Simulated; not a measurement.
A free Ac atom; electrons: [Rn] 6d1 7s2 (high spin). The calculation used the in-house radial solver at this level: scalar-relativistic Kohn-Sham, LDA (Slater exchange, Perdew-Wang correlation), spin-polarised, spherical densities, finite nucleus.

```
Z 89
configuration [Rn] 6d1 7s2 7p0 7d0
relativity scalar-relativistic
functional lda,pw
spin polarised
nucleus finite rms 5.6697 fm
c 137.035999084
```

Wanted: the electron density ρ(r) on a logarithmic scale.

The density falls from 2.1×10⁶ electrons/bohr³ at the inner end (r = 0.00056 bohr) to 0.001 at r = 5.52 bohr, a common measure of the size of an atom or ion. The steps in the slope mark the shells; the radial density has its minima at 0.018, 0.079 and 0.22 bohr.

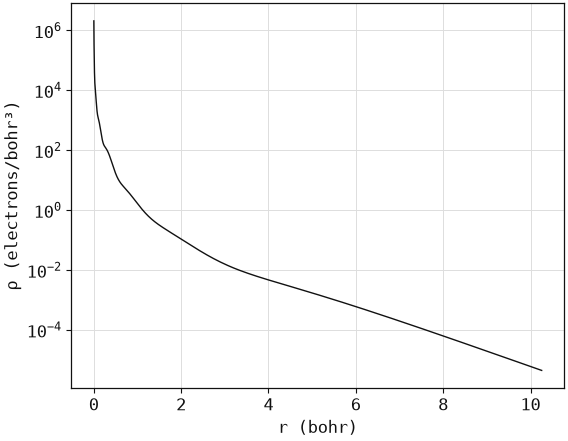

Run time: the run behind this took 0.23 s (wall time) on one thread (processor not recorded).
